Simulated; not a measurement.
Molecular dynamics, with input and output: CH8GeO (part 1 of 3)

System: CH8GeO.
Method: RKS B3LYP-D4/def2-mTZVP.

It belongs to a series of runs on one base structure; here: dynamics from the highest image of the converged band. Figures and captions count atoms from 1; the log counts them from 0 in places.

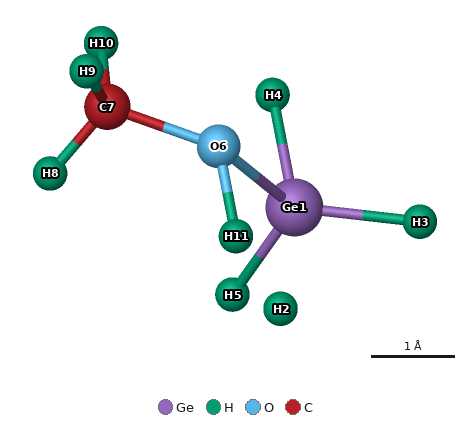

*The structure as given in the input (ball-and-stick view, seen at a tilt; atoms are numbered from 1 in the order of the input). Sticks mark near contacts.*

Bond lengths as drawn: C–H 1.09 Å, C–O 1.43 Å, Ge–H 1.54 to 1.56 Å, Ge–O 2.02 Å and H–O 1.15 Å.

Summary:

```json
{"quantity": "outcome", "value": "finished"}
{"quantity": "mean temperature over the second half", "value": "1563 K"}
{"quantity": "trajectory", "value": "200 steps, 100 fs"}
{"quantity": "ensemble", "value": "nve"}
{"quantity": "temperature in the input", "value": "100.0 K"}
{"quantity": "time step", "value": "0.5 fs"}
{"quantity": "potential energy (last step)", "value": "−59734.3592 eV"}
{"quantity": "mean-field energy (last step)", "value": "−59734.1897 eV"}
{"quantity": "largest force (length of the vector) (last step)", "value": "2.098 eV/Å"}
{"quantity": "hardware", "value": "2 threads of Intel Xeon @ 2.50GHz (Skylake/Cascade Lake), 12 GiB of memory available, shared host"}
{"quantity": "wall time", "value": "9.8 min (CPU time 19 min)"}
{"quantity": "peak memory", "value": "0.24 GiB"}
```

Notes:

So short a trajectory is not equilibrated.

The input:
```yaml
crystal:
  periodic: [false, false, false]
  atoms:
    - { symbol: Ge, position_ang: [-0.10879, 0.010017, -0.193559] }
    - { symbol: H, position_ang: [-0.10342, -0.853455, 1.594032] }
    - { symbol: H, position_ang: [0.999691, 0.951404, 0.29946] }
    - { symbol: H, position_ang: [-0.838924, 0.74223, -1.360328] }
    - { symbol: H, position_ang: [0.36303, -1.339593, -0.76106] }
    - { symbol: O, position_ang: [-1.855912, 0.041466, 0.822014] }
    - { symbol: C, position_ang: [-3.047934, -0.557554, 0.293806] }
    - { symbol: H, position_ang: [-2.929756, -1.639876, 0.193666] }
    - { symbol: H, position_ang: [-3.877894, -0.341891, 0.965761] }
    - { symbol: H, position_ang: [-3.259646, -0.12536, -0.683751] }
    - { symbol: H, position_ang: [-1.167046, -0.566789, 1.514358] }
basis:
  gaussian: { orbitals: def2-mTZVP }
hamiltonian:
  xc: b3lyp
  dispersion: d4
md:
  timestep: 0.5
  n_steps: 200
  ensemble: nve
  temperature: 100.0
  initial_velocities: maxwell_boltzmann
  seed: 9845
```

Launch command:
```bash
dft run input.yaml --threads 2 --pin off --max-ram 3072MiB --backend cpu --events-out ev --progress --plain --runs-dir out
```

The program's output:
```
Engine: dft, x86_64-unknown-linux-gnu
Functional definition: B3LYP
  parameter a0 = 0.2
  parameter ax = 0.72
  parameter ac = 0.81
  exchange = (1 - a0 - ax)*slater_x + ax*b88_x + a0*exact_x
  correlation = (1 - ac)*vwn_rpa_c + ac*lyp_c
1073 factors; integrals over basis functions are off by at most 5.2e-4 eV
mean field evaluation 1: about -59727.0459 eV, gradient 5.5e1 eV
mean field evaluation 2: about -59713.5574 eV, gradient 1.0e2 eV
mean field evaluation 4: about -59732.3246 eV, gradient 5.0e0 eV
mean field evaluation 8: about -59732.3952 eV, gradient 8.7e-2 eV
mean field -59732.39525864 eV, -2195.1250376832 hartree, gradient 2.3e-5 eV, S^2 0.000000; 0 other end points of the search recorded, 0 dependent functions left out
the calculation of the forces begins
reference -59732.39552798 eV, -2195.1250475812 hartree; 27, 27 occupied and 76, 76 virtual orbitals, 1073 factors
md step     0: t =     0.00 fs  T =   100.0 K  F+E_penalty+E_count = -59732.68515395 eV  E_kin = 0.116334 eV  conserved = -59732.56881995 eV  (25 SCF iters)
these checks for a lower state are left out or cut short: starts, cluster_reference, orbital_swaps, neighbouring_geometries, increment
1073 factors; integrals over basis functions are off by at most 5.3e-4 eV
mean field evaluation 16: about -59732.3650 eV, gradient 5.8e-1 eV
mean field -59732.39347869 eV, -2195.1249722714 hartree, gradient 1.4e-5 eV, S^2 0.000000; 0 other end points of the search recorded, 0 dependent functions left out
the calculation of the forces begins
reference -59732.39374774 eV, -2195.1249821588 hartree; 27, 27 occupied and 76, 76 virtual orbitals, 1073 factors
md step     1: t =     0.50 fs  T =    98.5 K  F+E_penalty+E_count = -59732.68342846 eV  E_kin = 0.114627 eV  conserved = -59732.56880194 eV  (24 SCF iters)
[... from here on the SCF iterations and repeated set-up lines of each step are left out, up to the last step ...]
md step     2: t =     1.00 fs  T =    94.4 K  F+E_penalty+E_count = -59732.67856846 eV  E_kin = 0.109819 eV  conserved = -59732.56874917 eV  (23 SCF iters)
md step     3: t =     1.50 fs  T =    88.3 K  F+E_penalty+E_count = -59732.67141042 eV  E_kin = 0.102737 eV  conserved = -59732.56867334 eV  (24 SCF iters)
md step     4: t =     2.00 fs  T =    81.3 K  F+E_penalty+E_count = -59732.66315506 eV  E_kin = 0.094565 eV  conserved = -59732.56858996 eV  (24 SCF iters)
md step     5: t =     2.50 fs  T =    74.4 K  F+E_penalty+E_count = -59732.65512264 eV  E_kin = 0.086608 eV  conserved = -59732.56851486 eV  (24 SCF iters)
md step     6: t =     3.00 fs  T =    68.8 K  F+E_penalty+E_count = -59732.64850325 eV  E_kin = 0.080042 eV  conserved = -59732.56846092 eV  (24 SCF iters)
md step     7: t =     3.50 fs  T =    65.1 K  F+E_penalty+E_count = -59732.64415269 eV  E_kin = 0.075717 eV  conserved = -59732.56843591 eV  (23 SCF iters)
md step     8: t =     4.00 fs  T =    63.6 K  F+E_penalty+E_count = -59732.64247231 eV  E_kin = 0.074032 eV  conserved = -59732.56844079 eV  (24 SCF iters)
md step     9: t =     4.50 fs  T =    64.4 K  F+E_penalty+E_count = -59732.64339775 eV  E_kin = 0.074928 eV  conserved = -59732.56846935 eV  (24 SCF iters)
md step    10: t =     5.00 fs  T =    67.0 K  F+E_penalty+E_count = -59732.64649966 eV  E_kin = 0.077990 eV  conserved = -59732.56850973 eV  (24 SCF iters)
md step    11: t =     5.50 fs  T =    71.0 K  F+E_penalty+E_count = -59732.65117206 eV  E_kin = 0.082624 eV  conserved = -59732.56854775 eV  (23 SCF iters)
md step    12: t =     6.00 fs  T =    75.9 K  F+E_penalty+E_count = -59732.65685587 eV  E_kin = 0.088285 eV  conserved = -59732.56857116 eV  (23 SCF iters)
md step    13: t =     6.50 fs  T =    81.4 K  F+E_penalty+E_count = -59732.66322776 eV  E_kin = 0.094653 eV  conserved = -59732.56857497 eV  (30 SCF iters)
md step    14: t =     7.00 fs  T =    87.4 K  F+E_penalty+E_count = -59732.67028313 eV  E_kin = 0.101721 eV  conserved = -59732.56856257 eV  (30 SCF iters)
md step    15: t =     7.50 fs  T =    94.3 K  F+E_penalty+E_count = -59732.67828287 eV  E_kin = 0.109738 eV  conserved = -59732.56854487 eV  (30 SCF iters)
md step    16: t =     8.00 fs  T =   102.3 K  F+E_penalty+E_count = -59732.68758911 eV  E_kin = 0.119055 eV  conserved = -59732.56853411 eV  (29 SCF iters)
md step    17: t =     8.50 fs  T =   111.7 K  F+E_penalty+E_count = -59732.69848009 eV  E_kin = 0.129944 eV  conserved = -59732.56853633 eV  (30 SCF iters)
md step    18: t =     9.00 fs  T =   122.5 K  F+E_penalty+E_count = -59732.71105620 eV  E_kin = 0.142509 eV  conserved = -59732.56854691 eV  (30 SCF iters)
md step    19: t =     9.50 fs  T =   134.7 K  F+E_penalty+E_count = -59732.72530478 eV  E_kin = 0.156753 eV  conserved = -59732.56855148 eV  (27 SCF iters)
md step    20: t =    10.00 fs  T =   148.5 K  F+E_penalty+E_count = -59732.74130076 eV  E_kin = 0.172766 eV  conserved = -59732.56853439 eV  (29 SCF iters)
md step    21: t =    10.50 fs  T =   164.1 K  F+E_penalty+E_count = -59732.75942254 eV  E_kin = 0.190934 eV  conserved = -59732.56848855 eV  (29 SCF iters)
md step    22: t =    11.00 fs  T =   182.2 K  F+E_penalty+E_count = -59732.78043239 eV  E_kin = 0.212008 eV  conserved = -59732.56842390 eV  (29 SCF iters)
md step    23: t =    11.50 fs  T =   203.7 K  F+E_penalty+E_count = -59732.80531315 eV  E_kin = 0.236946 eV  conserved = -59732.56836741 eV  (28 SCF iters)
md step    24: t =    12.00 fs  T =   229.1 K  F+E_penalty+E_count = -59732.83487803 eV  E_kin = 0.266526 eV  conserved = -59732.56835173 eV  (28 SCF iters)
md step    25: t =    12.50 fs  T =   258.7 K  F+E_penalty+E_count = -59732.86933608 eV  E_kin = 0.300934 eV  conserved = -59732.56840162 eV  (28 SCF iters, 3 dispersion substeps)
md step    26: t =    13.00 fs  T =   291.9 K  F+E_penalty+E_count = -59732.90805457 eV  E_kin = 0.339565 eV  conserved = -59732.56848926 eV  (28 SCF iters, 3 dispersion substeps)
md step    27: t =    13.50 fs  T =   327.6 K  F+E_penalty+E_count = -59732.94972505 eV  E_kin = 0.381133 eV  conserved = -59732.56859192 eV  (28 SCF iters, 3 dispersion substeps)
md step    28: t =    14.00 fs  T =   364.5 K  F+E_penalty+E_count = -59732.99275903 eV  E_kin = 0.424071 eV  conserved = -59732.56868843 eV  (29 SCF iters, 3 dispersion substeps)
md step    29: t =    14.50 fs  T =   401.3 K  F+E_penalty+E_count = -59733.03567574 eV  E_kin = 0.466906 eV  conserved = -59732.56877000 eV  (29 SCF iters, 3 dispersion substeps)
md step    30: t =    15.00 fs  T =   437.1 K  F+E_penalty+E_count = -59733.07728396 eV  E_kin = 0.508443 eV  conserved = -59732.56884113 eV  (28 SCF iters, 3 dispersion substeps)
md step    31: t =    15.50 fs  T =   470.8 K  F+E_penalty+E_count = -59733.11663603 eV  E_kin = 0.547723 eV  conserved = -59732.56891322 eV  (29 SCF iters, 3 dispersion substeps)
md step    32: t =    16.00 fs  T =   501.9 K  F+E_penalty+E_count = -59733.15285991 eV  E_kin = 0.583865 eV  conserved = -59732.56899490 eV  (29 SCF iters, 3 dispersion substeps)
md step    33: t =    16.50 fs  T =   529.4 K  F+E_penalty+E_count = -59733.18501585 eV  E_kin = 0.615930 eV  conserved = -59732.56908614 eV  (28 SCF iters, 3 dispersion substeps)
md step    34: t =    17.00 fs  T =   552.6 K  F+E_penalty+E_count = -59733.21208585 eV  E_kin = 0.642913 eV  conserved = -59732.56917302 eV  (29 SCF iters, 3 dispersion substeps)
md step    35: t =    17.50 fs  T =   570.7 K  F+E_penalty+E_count = -59733.23316457 eV  E_kin = 0.663936 eV  conserved = -59732.56922818 eV  (29 SCF iters, 3 dispersion substeps)
md step    36: t =    18.00 fs  T =   583.4 K  F+E_penalty+E_count = -59733.24785449 eV  E_kin = 0.678638 eV  conserved = -59732.56921621 eV  (28 SCF iters, 3 dispersion substeps)
md step    37: t =    18.50 fs  T =   591.1 K  F+E_penalty+E_count = -59733.25677466 eV  E_kin = 0.687667 eV  conserved = -59732.56910752 eV  (28 SCF iters, 3 dispersion substeps)
md step    38: t =    19.00 fs  T =   595.8 K  F+E_penalty+E_count = -59733.26197497 eV  E_kin = 0.693078 eV  conserved = -59732.56889741 eV  (26 SCF iters, 3 dispersion substeps)
md step    39: t =    19.50 fs  T =   600.3 K  F+E_penalty+E_count = -59733.26696360 eV  E_kin = 0.698338 eV  conserved = -59732.56862526 eV  (29 SCF iters, 3 dispersion substeps)
md step    40: t =    20.00 fs  T =   608.3 K  F+E_penalty+E_count = -59733.27607816 eV  E_kin = 0.707702 eV  conserved = -59732.56837628 eV  (28 SCF iters, 3 dispersion substeps)
md step    41: t =    20.50 fs  T =   623.2 K  F+E_penalty+E_count = -59733.29319376 eV  E_kin = 0.724942 eV  conserved = -59732.56825166 eV  (28 SCF iters, 3 dispersion substeps)
md step    42: t =    21.00 fs  T =   646.3 K  F+E_penalty+E_count = -59733.32022301 eV  E_kin = 0.751907 eV  conserved = -59732.56831555 eV  (28 SCF iters, 3 dispersion substeps)
md step    43: t =    21.50 fs  T =   677.0 K  F+E_penalty+E_count = -59733.35618701 eV  E_kin = 0.787633 eV  conserved = -59732.56855376 eV  (29 SCF iters, 3 dispersion substeps)
md step    44: t =    22.00 fs  T =   712.2 K  F+E_penalty+E_count = -59733.39744543 eV  E_kin = 0.828566 eV  conserved = -59732.56887911 eV  (29 SCF iters, 3 dispersion substeps)
md step    45: t =    22.50 fs  T =   747.7 K  F+E_penalty+E_count = -59733.43900522 eV  E_kin = 0.869825 eV  conserved = -59732.56917985 eV  (29 SCF iters, 3 dispersion substeps)
md step    46: t =    23.00 fs  T =   779.5 K  F+E_penalty+E_count = -59733.47620771 eV  E_kin = 0.906835 eV  conserved = -59732.56937262 eV  (28 SCF iters, 3 dispersion substeps)
md step    47: t =    23.50 fs  T =   805.1 K  F+E_penalty+E_count = -59733.50600183 eV  E_kin = 0.936571 eV  conserved = -59732.56943056 eV  (28 SCF iters, 3 dispersion substeps)
md step    48: t =    24.00 fs  T =   823.5 K  F+E_penalty+E_count = -59733.52738499 eV  E_kin = 0.958009 eV  conserved = -59732.56937571 eV  (29 SCF iters, 3 dispersion substeps)
md step    49: t =    24.50 fs  T =   835.4 K  F+E_penalty+E_count = -59733.54108496 eV  E_kin = 0.971828 eV  conserved = -59732.56925699 eV  (29 SCF iters, 3 dispersion substeps)
md step    50: t =    25.00 fs  T =   842.1 K  F+E_penalty+E_count = -59733.54881972 eV  E_kin = 0.979694 eV  conserved = -59732.56912587 eV  (29 SCF iters, 3 dispersion substeps)
md step    51: t =    25.50 fs  T =   845.4 K  F+E_penalty+E_count = -59733.55250917 eV  E_kin = 0.983490 eV  conserved = -59732.56901875 eV  (29 SCF iters, 3 dispersion substeps)
md step    52: t =    26.00 fs  T =   846.5 K  F+E_penalty+E_count = -59733.55371218 eV  E_kin = 0.984763 eV  conserved = -59732.56894916 eV  (29 SCF iters, 3 dispersion substeps)
md step    53: t =    26.50 fs  T =   846.3 K  F+E_penalty+E_count = -59733.55342746 eV  E_kin = 0.984522 eV  conserved = -59732.56890593 eV  (28 SCF iters, 3 dispersion substeps)
md step    54: t =    27.00 fs  T =   845.3 K  F+E_penalty+E_count = -59733.55227806 eV  E_kin = 0.983419 eV  conserved = -59732.56885863 eV  (29 SCF iters, 3 dispersion substeps)
md step    55: t =    27.50 fs  T =   844.3 K  F+E_penalty+E_count = -59733.55097698 eV  E_kin = 0.982203 eV  conserved = -59732.56877426 eV  (29 SCF iters, 3 dispersion substeps)
md step    56: t =    28.00 fs  T =   844.3 K  F+E_penalty+E_count = -59733.55082912 eV  E_kin = 0.982191 eV  conserved = -59732.56863794 eV  (29 SCF iters, 3 dispersion substeps)
md step    57: t =    28.50 fs  T =   847.1 K  F+E_penalty+E_count = -59733.55393771 eV  E_kin = 0.985465 eV  conserved = -59732.56847232 eV  (26 SCF iters, 3 dispersion substeps)
md step    58: t =    29.00 fs  T =   854.9 K  F+E_penalty+E_count = -59733.56283052 eV  E_kin = 0.994492 eV  conserved = -59732.56833889 eV  (28 SCF iters, 3 dispersion substeps)
md step    59: t =    29.50 fs  T =   869.2 K  F+E_penalty+E_count = -59733.57951559 eV  E_kin = 1.011207 eV  conserved = -59732.56830862 eV  (29 SCF iters, 3 dispersion substeps)
md step    60: t =    30.00 fs  T =   890.5 K  F+E_penalty+E_count = -59733.60441329 eV  E_kin = 1.035996 eV  conserved = -59732.56841704 eV  (29 SCF iters, 3 dispersion substeps)
md step    61: t =    30.50 fs  T =   917.4 K  F+E_penalty+E_count = -59733.63583204 eV  E_kin = 1.067194 eV  conserved = -59732.56863771 eV  (28 SCF iters, 3 dispersion substeps)
md step    62: t =    31.00 fs  T =   946.8 K  F+E_penalty+E_count = -59733.67037447 eV  E_kin = 1.101477 eV  conserved = -59732.56889762 eV  (28 SCF iters, 3 dispersion substeps)
md step    63: t =    31.50 fs  T =   975.6 K  F+E_penalty+E_count = -59733.70404737 eV  E_kin = 1.134926 eV  conserved = -59732.56912132 eV  (29 SCF iters, 3 dispersion substeps)
md step    64: t =    32.00 fs  T =  1000.7 K  F+E_penalty+E_count = -59733.73343320 eV  E_kin = 1.164167 eV  conserved = -59732.56926576 eV  (29 SCF iters, 3 dispersion substeps)
md step    65: t =    32.50 fs  T =  1020.4 K  F+E_penalty+E_count = -59733.75638910 eV  E_kin = 1.187063 eV  conserved = -59732.56932582 eV  (29 SCF iters, 3 dispersion substeps)
md step    66: t =    33.00 fs  T =  1034.0 K  F+E_penalty+E_count = -59733.77216467 eV  E_kin = 1.202848 eV  conserved = -59732.56931703 eV  (28 SCF iters, 3 dispersion substeps)
md step    67: t =    33.50 fs  T =  1041.8 K  F+E_penalty+E_count = -59733.78117967 eV  E_kin = 1.211925 eV  conserved = -59732.56925418 eV  (29 SCF iters, 3 dispersion substeps)
md step    68: t =    34.00 fs  T =  1045.0 K  F+E_penalty+E_count = -59733.78477789 eV  E_kin = 1.215638 eV  conserved = -59732.56914020 eV  (29 SCF iters, 3 dispersion substeps)
md step    69: t =    34.50 fs  T =  1045.4 K  F+E_penalty+E_count = -59733.78512833 eV  E_kin = 1.216157 eV  conserved = -59732.56897134 eV  (29 SCF iters, 3 dispersion substeps)
md step    70: t =    35.00 fs  T =  1045.7 K  F+E_penalty+E_count = -59733.78522134 eV  E_kin = 1.216470 eV  conserved = -59732.56875137 eV  (28 SCF iters, 3 dispersion substeps)
md step    71: t =    35.50 fs  T =  1048.9 K  F+E_penalty+E_count = -59733.78875475 eV  E_kin = 1.220248 eV  conserved = -59732.56850714 eV  (29 SCF iters, 3 dispersion substeps)
md step    72: t =    36.00 fs  T =  1058.5 K  F+E_penalty+E_count = -59733.79969527 eV  E_kin = 1.231404 eV  conserved = -59732.56829175 eV  (29 SCF iters, 3 dispersion substeps)
md step    73: t =    36.50 fs  T =  1077.3 K  F+E_penalty+E_count = -59733.82147514 eV  E_kin = 1.253306 eV  conserved = -59732.56816899 eV  (29 SCF iters, 3 dispersion substeps)
md step    74: t =    37.00 fs  T =  1107.0 K  F+E_penalty+E_count = -59733.85604188 eV  E_kin = 1.287854 eV  conserved = -59732.56818767 eV  (28 SCF iters, 3 dispersion substeps)
md step    75: t =    37.50 fs  T =  1147.4 K  F+E_penalty+E_count = -59733.90312874 eV  E_kin = 1.334767 eV  conserved = -59732.56836164 eV  (28 SCF iters, 3 dispersion substeps)
md step    76: t =    38.00 fs  T =  1196.0 K  F+E_penalty+E_count = -59733.96003508 eV  E_kin = 1.391370 eV  conserved = -59732.56866511 eV  (27 SCF iters, 3 dispersion substeps)
md step    77: t =    38.50 fs  T =  1249.0 K  F+E_penalty+E_count = -59734.02200090 eV  E_kin = 1.452962 eV  conserved = -59732.56903924 eV  (28 SCF iters, 3 dispersion substeps)
md step    78: t =    39.00 fs  T =  1301.2 K  F+E_penalty+E_count = -59734.08310522 eV  E_kin = 1.513703 eV  conserved = -59732.56940243 eV  (29 SCF iters, 3 dispersion substeps)
md step    79: t =    39.50 fs  T =  1347.7 K  F+E_penalty+E_count = -59734.13753326 eV  E_kin = 1.567864 eV  conserved = -59732.56966974 eV  (29 SCF iters, 3 dispersion substeps)
md step    80: t =    40.00 fs  T =  1384.9 K  F+E_penalty+E_count = -59734.18090977 eV  E_kin = 1.611129 eV  conserved = -59732.56978127 eV  (29 SCF iters, 3 dispersion substeps)
md step    81: t =    40.50 fs  T =  1411.1 K  F+E_penalty+E_count = -59734.21126193 eV  E_kin = 1.641538 eV  conserved = -59732.56972397 eV  (29 SCF iters, 3 dispersion substeps)
md step    82: t =    41.00 fs  T =  1426.7 K  F+E_penalty+E_count = -59734.22926784 eV  E_kin = 1.659736 eV  conserved = -59732.56953215 eV  (29 SCF iters, 3 dispersion substeps)
md step    83: t =    41.50 fs  T =  1434.2 K  F+E_penalty+E_count = -59734.23776748 eV  E_kin = 1.668500 eV  conserved = -59732.56926725 eV  (29 SCF iters, 3 dispersion substeps)
```
